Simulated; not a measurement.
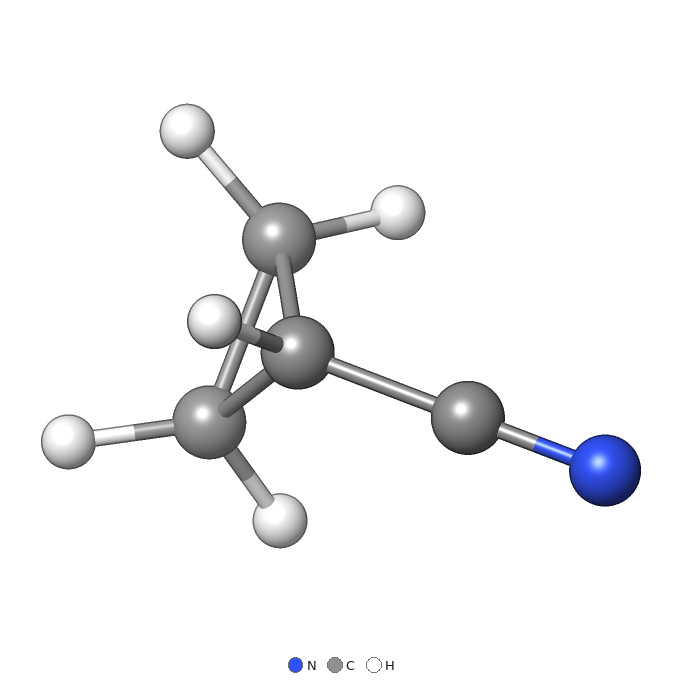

The picture comes from a calculation with the program.

Ball-and-stick drawing of a structure.

Charge +1, doublet. Geometry: the geometry of the neutral molecule.

Description:

It has 10 atoms: 4 carbon, 5 hydrogen and 1 nitrogen (C4H5N(+)). It is an open-shell species. Coordination, clear cases only: 1 C linear.

The PBE-D4/def2-TZVPP run behind this (10 atoms in its input) needed 19 s (wall time) on 2 threads of AMD EPYC 7R13. The host was shared with other jobs. The program was a development build.
